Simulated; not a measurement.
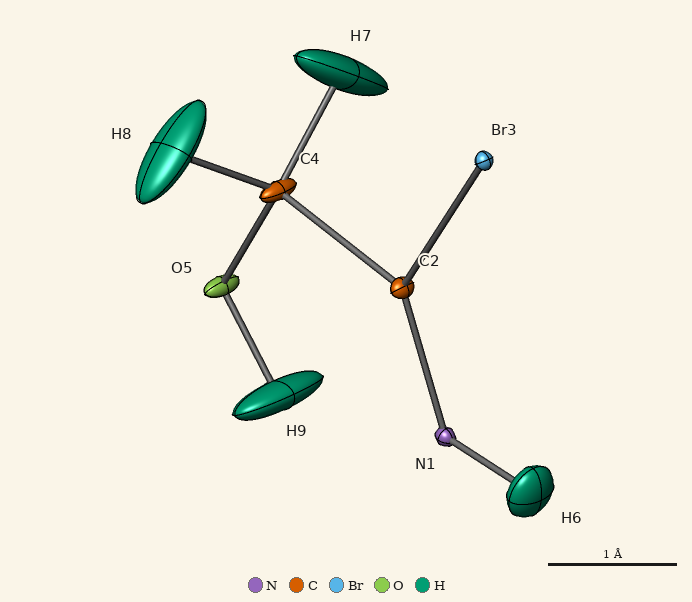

Displacement ellipsoids at the 50 % level, from the internal vibrations of the free molecule (harmonic, no overall translation or rotation; no half-axis is drawn under 0.075 Å). Vibrations computed with RKS PBE0-D4/def2-TZVP. Temperature: 298 K.

Which atom moves most?

Answer. H7, H8, with U_eq = 0.0407 Å².

Does H9 move more along its bond or across it?

Answer. Across it: the root-mean-square amplitude is 0.084 Å along the bond and up to 0.284 Å across, since bending and torsion are softer than stretching.

Give the displacement parameters, one line for each set of equivalent atoms.

```csv
atom,U_eq (Å²),rms amplitudes (Å)
N1,0.0027,"0.048, 0.050, 0.057"
C2,0.0032,"0.041, 0.054, 0.070"
Br3,0.00028,"0.012, 0.015, 0.021"
C4,0.0059,"0.038, 0.056, 0.114"
O5,0.0058,"0.050, 0.052, 0.110"
H6,0.0164,"0.086, 0.140, 0.149"
"H7, H8",0.0407,"0.085, 0.143, 0.307"
H9,0.0356,"0.078, 0.140, 0.284"
```

Cost: a run of the PBE0-D4/def2-TZVP vibrational analysis behind this (9 atoms in its input) took 2.5 min of wall time on 4 threads of Arm Neoverse V1. The host was shared with other jobs. The program was a development build.
